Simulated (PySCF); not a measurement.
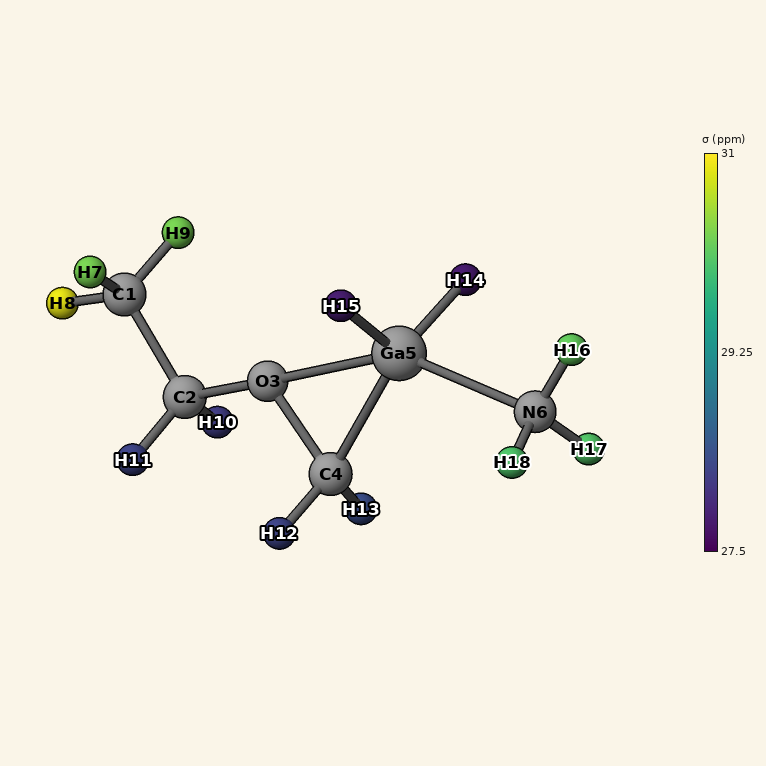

Atoms are coloured by their isotropic NMR shieldings (H only, the others grey). The geometry was computed by an optimisation with GFN2-xTB. No frequency run is at hand to confirm it as a minimum. Level of theory: GIAO PBE0/pcSseg-1 NMR shielding, non-relativistic, gas phase (PySCF 2.14.0).

List the isotropic NMR shieldings of the H atoms.

| atom | σ (ppm) |
| --- | --- |
| H7 | 30.28 |
| H8 | 30.86 |
| H9 | 30.28 |
| H10 | 28.15 |
| H11 | 28.24 |
| H12 | 28.23 |
| H13 | 28.34 |
| H14 | 27.77 |
| H15 | 27.79 |
| H16 | 30.17 |
| H17 | 30.06 |
| H18 | 30.04 |

The geometry is semi-empirical. Around Ga such bond lengths and angles can be off by a tenth of an ångström or more and by several degrees, and values that hang on the shape move with them.

Cost: the PBE0/pcSseg-1 NMR shielding run behind this (18 atoms in its input) took 45 s on one thread of Arm Neoverse V1, with a peak memory of 0.88 GiB. The host was shared with other jobs.
